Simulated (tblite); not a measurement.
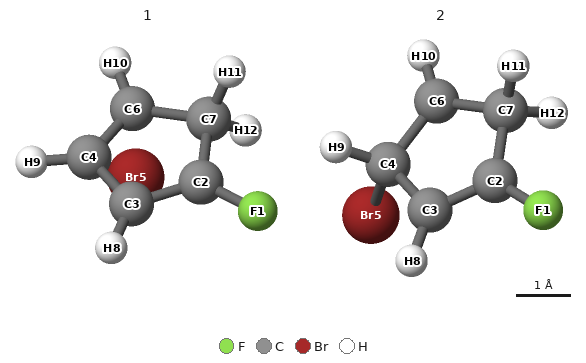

Two geometries of C5H5BrF (multiplicity 2), drawn at one scale. One is the start of a relaxation, the other its converged end. Style: ball-and-stick. Shown at a tilt.

Level of theory: GFN2-xTB geometry optimisation, gas phase in tblite 0.8.0. 

Q: Which geometry has the lower energy?

A: Structure 1 is the relaxed one. The energy falls by 19.8 kcal/mol in 88 geometry steps. The atom that moves furthest after the best rigid fit is Br5 (1.56 Å). Largest moves by element: Br 1.56 Å, H 0.63 Å, C 0.54 Å, F 0.22 Å. Some distances before and after: C4–Br5 1.923 → 3.193 Å, C3–Br5 2.793 → 3.904 Å, C4–C6 1.503 → 1.367 Å, Br5–C6 2.794 → 2.725 Å. Bonds break, among them: C4–Br5 (1.92 → 3.19 Å). Bond angles that change, for instance: C6–C4–H9 111.8° → 125.8°, C3–C4–H9 113.1° → 124.0°, C3–C4–C6 104.5° → 110.1°.

Run time: the GFN2-xTB geometry optimisation behind this (12 atoms in its input) took 0.55 s (wall time) on one thread of Intel Xeon Platinum 8581C, with a peak memory of 0.18 GiB. The host was shared, so the time is rough.
